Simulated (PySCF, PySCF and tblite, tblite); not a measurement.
# C5H10F2Si: conformers and averaged spectra, part 2 of 4

PySCF and tblite. Atoms count from 0.

### Step 5. Shieldings, conformer 1: B3LYP/pcSseg-1 in tetrahydrofuran

The job: settings as JSON, then the geometry in Å.

```
{"job": {"xc": "B3LYP", "basis": "pcSseg-1", "solvent": "tetrahydrofuran", "kind": "nmr", "pop": true}, "charge": 0, "multiplicity": 1}
F     -1.862105     0.780674     1.651052
C     -2.056862    -0.194347     0.723545
F     -3.112686     0.220769    -0.026471
C     -0.833171    -0.392041    -0.135037
C      0.345146    -0.936303     0.677411
C      1.618110    -0.679725    -0.124105
C      1.639508     0.799504    -0.521491
Si    -0.173030     1.228278    -0.932513
H     -2.379417    -1.096857     1.269969
H     -1.112168    -1.115214    -0.905485
H      0.403021    -0.395789     1.624953
H      0.224663    -1.998931     0.900807
H      1.603141    -1.299214    -1.023433
H      2.502554    -0.951124     0.454859
H      2.333977     0.972252    -1.340714
H      1.991193     1.397439     0.319966
H     -0.660453     2.428054    -0.260224
H     -0.480180     1.238893    -2.364747
```

What it wrote:

```text
coarse grid: 15432 points
cycle   1  E = -685.5374038432  dE =  8.608e-01  |g| = 7.901e-01  |ddm| = 3.715e+00
cycle   2  E = -685.4257676257  dE =  1.116e-01  |g| = 1.137e+00  |ddm| = 1.204e+00
cycle   3  E = -685.6526671220  dE = -2.269e-01  |g| = 6.037e-02  |ddm| = 7.346e-01
cycle   4  E = -685.6531605417  dE = -4.934e-04  |g| = 3.335e-02  |ddm| = 6.589e-02
cycle   5  E = -685.6533949813  dE = -2.344e-04  |g| = 8.176e-03  |ddm| = 3.177e-02
cycle   6  E = -685.6534098820  dE = -1.490e-05  |g| = 1.718e-03  |ddm| = 8.906e-03
cycle   7  E = -685.6534105407  dE = -6.587e-07  |g| = 2.964e-04  |ddm| = 2.025e-03
final grid: 144896 points
cycle   8  E = -685.7212035983  dE = -4.342e-05  |g| = 7.476e-03  |ddm| = 2.624e-02
cycle   9  E = -685.7211914779  dE =  1.212e-05  |g| = 1.100e-02  |ddm| = 1.386e-02
cycle  10  E = -685.7212151689  dE = -2.369e-05  |g| = 5.807e-04  |ddm| = 8.027e-03
cycle  11  E = -685.7212152216  dE = -5.266e-08  |g| = 2.192e-04  |ddm| = 6.375e-04
cycle  12  E = -685.7212152304  dE = -8.867e-09  |g| = 6.517e-05  |ddm| = 2.097e-04
cycle  13  E = -685.7212152313  dE = -8.854e-10  |g| = 1.561e-05  |ddm| = 6.145e-05
converged SCF energy = -685.7212152313

GIAO shielding tensors (ppm)
atom      isotropic    diamagn.    paramagn.     s11        s22        s33       span
  0 F      311.364     476.770    -165.406    222.410    344.113    367.569    145.159
  1 C       54.235     239.144    -184.910     32.693     61.535     68.475     35.782
  2 F      293.867     473.485    -179.617    196.123    336.791    348.688    152.565
  3 C      143.271     253.711    -110.440    119.738    142.320    167.755     48.017
  4 C      147.389     248.848    -101.459    124.624    154.783    162.759     38.135
  5 C      149.620     247.780     -98.159    127.203    156.681    164.976     37.773
  6 C      170.918     251.548     -80.630    154.476    166.029    192.249     37.773
  7 Si     372.308     880.365    -508.057    320.598    374.452    421.874    101.277
  8 H       25.146      27.481      -2.336     22.542     23.799     29.097      6.555
  9 H       29.997      32.434      -2.438     26.411     28.356     35.223      8.812
 10 H       30.521      32.657      -2.136     25.994     30.225     35.342      9.348
 11 H       29.632      31.127      -1.495     24.566     27.857     36.472     11.906
 12 H       30.389      31.421      -1.032     25.843     28.433     36.891     11.048
 13 H       29.582      29.770      -0.188     24.174     27.552     37.021     12.846
 14 H       30.728      29.385       1.343     25.887     27.822     38.476     12.589
 15 H       30.952      30.864       0.088     26.531     28.151     38.174     11.643
 16 H       27.573      29.823      -2.251     23.844     26.468     32.406      8.561
 17 H       27.804      29.821      -2.017     24.172     25.476     33.763      9.591
```

Wall time 45 s (1 thread of Arm Neoverse V1, shared host); peak memory 0.96 GiB.

This run: HOMO -7.94 eV, LUMO 0.81 eV; dipole 2.97 D.

Orbitals, density, ELF and potential are computed afterwards from the orbital file.

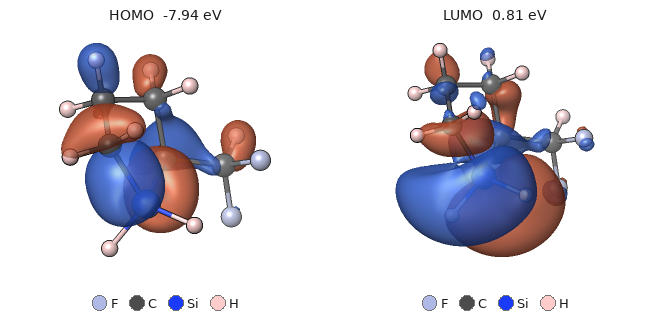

B3LYP/pcSseg-1 orbitals near the gap, drawn at the value that encloses 70 % of each; the two colours are the two signs.

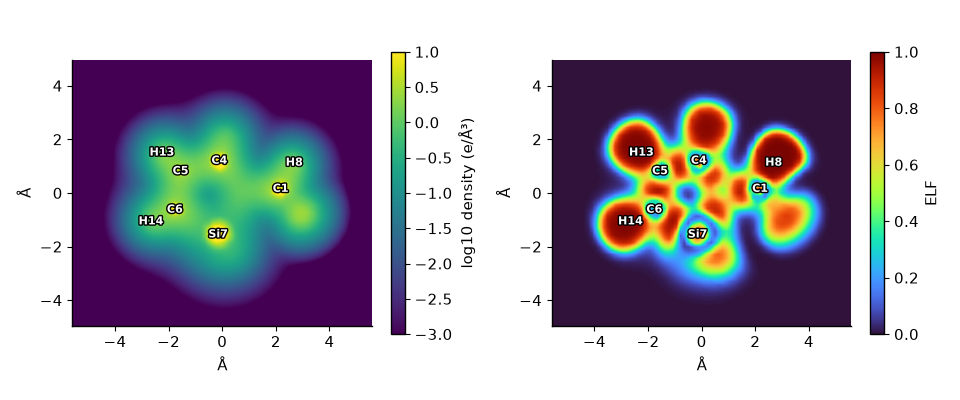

Density (left) and ELF (right) in a plane through or near 8 of the atoms.

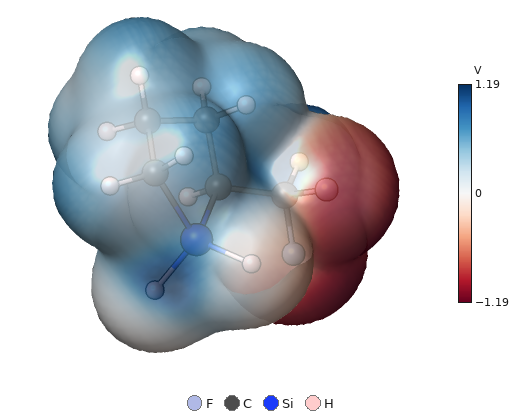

The potential that a unit positive charge feels on the 0.002 e/bohr³ surface, from -1.13 V near F0 to 1.19 V near H8.

### Step 6. Shieldings, conformer 2: B3LYP/pcSseg-1 in tetrahydrofuran

The job: settings as JSON, then the geometry in Å.

```
{"job": {"xc": "B3LYP", "basis": "pcSseg-1", "solvent": "tetrahydrofuran", "kind": "nmr", "pop": false}, "charge": 0, "multiplicity": 1}
F      2.932021     0.903113    -0.191668
C      2.159133    -0.217545    -0.181579
F      2.859099    -1.132831     0.543924
C      0.807427     0.061750     0.416831
C     -0.127271    -1.147085     0.314187
C     -1.555266    -0.645641     0.510902
C     -1.783213     0.530466    -0.445114
Si    -0.133294     1.487201    -0.455850
H      2.114074    -0.592503    -1.215598
H      0.969874     0.303665     1.470902
H     -0.035995    -1.589780    -0.681475
H      0.129766    -1.915091     1.045810
H     -1.674943    -0.305970     1.541453
H     -2.275626    -1.446544     0.336914
H     -2.639850     1.123596    -0.132882
H     -2.012993     0.151325    -1.441656
H      0.377868     1.736644    -1.804561
H     -0.119571     2.701549     0.357805
```

What it wrote:

```text
coarse grid: 15432 points
cycle   1  E = -685.5373737003  dE =  8.582e-01  |g| = 7.931e-01  |ddm| = 3.712e+00
cycle   2  E = -685.4263166599  dE =  1.111e-01  |g| = 1.140e+00  |ddm| = 1.199e+00
cycle   3  E = -685.6531271071  dE = -2.268e-01  |g| = 6.070e-02  |ddm| = 7.276e-01
cycle   4  E = -685.6536166654  dE = -4.896e-04  |g| = 3.435e-02  |ddm| = 6.564e-02
cycle   5  E = -685.6538683003  dE = -2.516e-04  |g| = 7.886e-03  |ddm| = 3.262e-02
cycle   6  E = -685.6538822175  dE = -1.392e-05  |g| = 1.807e-03  |ddm| = 8.732e-03
cycle   7  E = -685.6538829177  dE = -7.002e-07  |g| = 2.990e-04  |ddm| = 2.032e-03
final grid: 144896 points
cycle   8  E = -685.7215652631  dE = -4.465e-05  |g| = 7.413e-03  |ddm| = 2.714e-02
cycle   9  E = -685.7215528400  dE =  1.242e-05  |g| = 1.098e-02  |ddm| = 1.384e-02
cycle  10  E = -685.7215768615  dE = -2.402e-05  |g| = 5.638e-04  |ddm| = 8.108e-03
cycle  11  E = -685.7215769100  dE = -4.843e-08  |g| = 2.166e-04  |ddm| = 6.074e-04
cycle  12  E = -685.7215769185  dE = -8.503e-09  |g| = 6.269e-05  |ddm| = 1.980e-04
cycle  13  E = -685.7215769193  dE = -8.502e-10  |g| = 1.438e-05  |ddm| = 6.018e-05
converged SCF energy = -685.7215769193

GIAO shielding tensors (ppm)
atom      isotropic    diamagn.    paramagn.     s11        s22        s33       span
  0 F      293.554     473.010    -179.456    171.920    342.947    365.795    193.875
  1 C       50.557     241.867    -191.311     26.830     59.085     65.754     38.924
  2 F      296.524     473.055    -176.531    205.283    324.860    359.430    154.146
  3 C      143.755     254.413    -110.658    116.162    145.658    169.445     53.283
  4 C      147.216     248.381    -101.165    126.036    152.584    163.029     36.993
  5 C      149.442     247.696     -98.254    126.030    156.988    165.308     39.278
  6 C      170.472     251.783     -81.311    153.115    165.831    192.469     39.354
  7 Si     367.169     880.623    -513.454    312.266    368.230    421.012    108.746
  8 H       25.564      29.118      -3.555     24.106     24.736     27.849      3.743
  9 H       29.846      32.286      -2.439     27.440     28.214     33.885      6.445
 10 H       30.589      32.580      -1.991     26.227     29.612     35.928      9.701
 11 H       29.607      30.975      -1.368     24.049     28.688     36.086     12.036
 12 H       30.333      31.390      -1.057     25.785     28.460     36.755     10.970
 13 H       29.574      29.744      -0.170     24.106     27.618     36.998     12.891
 14 H       30.715      29.384       1.331     25.953     27.781     38.411     12.458
 15 H       30.938      30.858       0.080     26.401     28.144     38.270     11.868
 16 H       27.778      29.918      -2.140     24.214     26.205     32.913      8.699
 17 H       27.760      29.803      -2.043     24.076     25.576     33.626      9.550
```

It took 33 s on 1 thread of Arm Neoverse V1, shared host; peak memory 1 GiB.

This run: HOMO -8.02 eV, LUMO 0.76 eV; dipole 3.16 D.

### Step 7. Shieldings, conformer 3: B3LYP/pcSseg-1 in tetrahydrofuran

The job: settings as JSON, then the geometry in Å.

```
{"job": {"xc": "B3LYP", "basis": "pcSseg-1", "solvent": "tetrahydrofuran", "kind": "nmr", "pop": false}, "charge": 0, "multiplicity": 1}
F      1.388514    -0.464235     1.681318
C      1.932213    -0.214374     0.460665
F      2.731697    -1.283306     0.198439
C      0.882258    -0.061749    -0.615110
C      0.080365     1.234027    -0.447621
C     -1.098003     0.975421     0.489539
C     -1.817444    -0.288784     0.010863
Si    -0.423885    -1.472295    -0.525714
H      2.589984     0.663926     0.576913
H      1.434228    -0.044665    -1.556549
H      0.708899     2.046044    -0.072644
H     -0.303797     1.532005    -1.425322
H     -1.771062     1.834900     0.506019
H     -0.727581     0.821859     1.503647
H     -2.459332    -0.046310    -0.837128
H     -2.462794    -0.685903     0.791182
H     -0.075721    -2.486237     0.463691
H     -0.617299    -2.054006    -1.856561
```

What it wrote:

```text
coarse grid: 15432 points
cycle   1  E = -685.5374597438  dE =  8.627e-01  |g| = 7.881e-01  |ddm| = 3.703e+00
cycle   2  E = -685.4298393280  dE =  1.076e-01  |g| = 1.127e+00  |ddm| = 1.185e+00
cycle   3  E = -685.6522889307  dE = -2.224e-01  |g| = 6.080e-02  |ddm| = 7.176e-01
cycle   4  E = -685.6527626859  dE = -4.738e-04  |g| = 3.432e-02  |ddm| = 6.660e-02
cycle   5  E = -685.6530054225  dE = -2.427e-04  |g| = 8.014e-03  |ddm| = 3.192e-02
cycle   6  E = -685.6530195048  dE = -1.408e-05  |g| = 1.532e-03  |ddm| = 8.772e-03
cycle   7  E = -685.6530200673  dE = -5.625e-07  |g| = 2.757e-04  |ddm| = 1.992e-03
final grid: 144896 points
cycle   8  E = -685.7202437211  dE = -4.153e-05  |g| = 7.682e-03  |ddm| = 2.344e-02
cycle   9  E = -685.7202298538  dE =  1.387e-05  |g| = 1.149e-02  |ddm| = 1.405e-02
cycle  10  E = -685.7202560082  dE = -2.615e-05  |g| = 5.299e-04  |ddm| = 8.372e-03
cycle  11  E = -685.7202560491  dE = -4.089e-08  |g| = 2.271e-04  |ddm| = 5.723e-04
cycle  12  E = -685.7202560587  dE = -9.656e-09  |g| = 5.506e-05  |ddm| = 2.008e-04
cycle  13  E = -685.7202560593  dE = -6.132e-10  |g| = 1.338e-05  |ddm| = 5.373e-05
converged SCF energy = -685.7202560593

GIAO shielding tensors (ppm)
atom      isotropic    diamagn.    paramagn.     s11        s22        s33       span
  0 F      302.111     478.163    -176.052    209.467    331.352    365.514    156.047
  1 C       51.041     239.494    -188.453     31.439     55.903     65.781     34.342
  2 F      286.458     473.309    -186.851    184.121    331.297    343.958    159.837
  3 C      146.180     254.050    -107.871    133.039    141.541    163.960     30.921
  4 C      147.295     248.171    -100.875    124.516    155.442    161.929     37.413
  5 C      150.978     247.987     -97.009    128.354    158.782    165.799     37.445
  6 C      171.107     251.087     -79.981    154.956    165.648    192.717     37.762
  7 Si     369.396     880.047    -510.651    312.955    373.840    421.392    108.437
  8 H       25.254      27.985      -2.731     22.651     23.882     29.228      6.578
  9 H       29.929      31.684      -1.755     25.566     28.437     35.783     10.217
 10 H       29.763      31.298      -1.535     25.158     27.898     36.233     11.075
 11 H       30.188      31.712      -1.524     25.275     28.151     37.139     11.864
 12 H       29.773      30.002      -0.230     24.279     27.665     37.374     13.094
 13 H       30.239      32.127      -1.888     26.320     28.929     35.469      9.149
 14 H       31.026      30.365       0.661     25.968     28.224     38.888     12.920
 15 H       30.717      29.772       0.946     26.166     27.577     38.408     12.242
 16 H       27.538      29.651      -2.113     23.917     26.336     32.362      8.445
 17 H       27.744      29.648      -1.904     24.171     25.145     33.915      9.743
```

Wall time 34 s (1 thread of Arm Neoverse V1, shared host); peak memory 1.1 GiB.

This run: HOMO -7.97 eV, LUMO 0.82 eV; dipole 2.80 D.

### Step 8. Shieldings, conformer 4: B3LYP/pcSseg-1 in tetrahydrofuran

The job: settings as JSON, then the geometry in Å.

```
{"job": {"xc": "B3LYP", "basis": "pcSseg-1", "solvent": "tetrahydrofuran", "kind": "nmr", "pop": false}, "charge": 0, "multiplicity": 1}
F      2.839012     0.609664    -0.458744
C      1.877608    -0.350489    -0.530273
F      2.541671    -1.534576    -0.422624
C      0.856469    -0.184055     0.568147
C     -0.293549    -1.184890     0.395436
C     -1.340574    -0.582251    -0.539022
C     -1.654057     0.835605    -0.050635
Si     0.027690     1.546045     0.500088
H      1.452997    -0.311561    -1.544157
H      1.381784    -0.369749     1.507364
H      0.072315    -2.142100     0.017900
H     -0.750029    -1.363256     1.370749
H     -2.237693    -1.203303    -0.562463
H     -0.943488    -0.539466    -1.555439
H     -2.343509     0.785510     0.792559
H     -2.151515     1.413057    -0.827044
H      0.645652     2.416615    -0.498530
H      0.010455     2.165517     1.825030
```

What it wrote:

```text
coarse grid: 15432 points
cycle   1  E = -685.5360140123  dE =  8.577e-01  |g| = 7.908e-01  |ddm| = 3.701e+00
cycle   2  E = -685.4302113468  dE =  1.058e-01  |g| = 1.128e+00  |ddm| = 1.169e+00
cycle   3  E = -685.6511856977  dE = -2.210e-01  |g| = 6.002e-02  |ddm| = 7.020e-01
cycle   4  E = -685.6516265676  dE = -4.409e-04  |g| = 3.545e-02  |ddm| = 6.436e-02
cycle   5  E = -685.6518935814  dE = -2.670e-04  |g| = 7.469e-03  |ddm| = 3.306e-02
cycle   6  E = -685.6519061258  dE = -1.254e-05  |g| = 1.590e-03  |ddm| = 8.435e-03
cycle   7  E = -685.6519066972  dE = -5.714e-07  |g| = 2.911e-04  |ddm| = 1.938e-03
final grid: 144896 points
cycle   8  E = -685.7194981540  dE = -4.259e-05  |g| = 8.167e-03  |ddm| = 2.439e-02
cycle   9  E = -685.7194825474  dE =  1.561e-05  |g| = 1.230e-02  |ddm| = 1.494e-02
cycle  10  E = -685.7195116541  dE = -2.911e-05  |g| = 5.488e-04  |ddm| = 8.778e-03
cycle  11  E = -685.7195116999  dE = -4.587e-08  |g| = 2.252e-04  |ddm| = 6.069e-04
cycle  12  E = -685.7195117097  dE = -9.763e-09  |g| = 6.160e-05  |ddm| = 2.120e-04
cycle  13  E = -685.7195117105  dE = -8.176e-10  |g| = 1.226e-05  |ddm| = 5.912e-05
converged SCF energy = -685.7195117105

GIAO shielding tensors (ppm)
atom      isotropic    diamagn.    paramagn.     s11        s22        s33       span
  0 F      304.642     472.837    -168.195    191.903    339.730    382.292    190.389
  1 C       54.001     243.475    -189.474     27.757     62.917     71.329     43.572
  2 F      303.782     473.273    -169.491    218.035    327.582    365.729    147.694
  3 C      146.436     254.263    -107.827    129.221    145.716    164.372     35.151
  4 C      148.739     248.104     -99.365    125.958    155.464    164.796     38.838
  5 C      151.942     248.251     -96.309    128.061    162.612    165.152     37.091
  6 C      170.103     251.379     -81.276    152.146    165.659    192.505     40.359
  7 Si     366.656     880.359    -513.703    310.379    370.427    419.162    108.783
  8 H       25.652      29.842      -4.190     23.585     25.823     27.547      3.962
  9 H       29.793      31.423      -1.630     26.757     28.050     34.570      7.813
 10 H       29.644      31.188      -1.544     24.269     29.038     35.625     11.356
 11 H       30.268      31.685      -1.417     25.266     28.417     37.120     11.855
 12 H       29.735      29.955      -0.219     24.198     27.715     37.292     13.094
 13 H       30.369      32.049      -1.681     25.972     28.894     36.241     10.269
 14 H       30.995      30.430       0.565     26.051     28.218     38.716     12.665
 15 H       30.672      29.763       0.908     26.039     27.661     38.315     12.277
 16 H       27.739      29.769      -2.029     23.848     26.545     32.825      8.977
 17 H       27.685      29.635      -1.950     24.078     25.254     33.721      9.643
```

Run time: 30 s. Hardware: 1 thread of Arm Neoverse V1, shared host; peak memory 1 GiB.

Key values: HOMO -8.04 eV, LUMO 0.81 eV; dipole 3.10 D.

(Continued in part 3 of 4.)
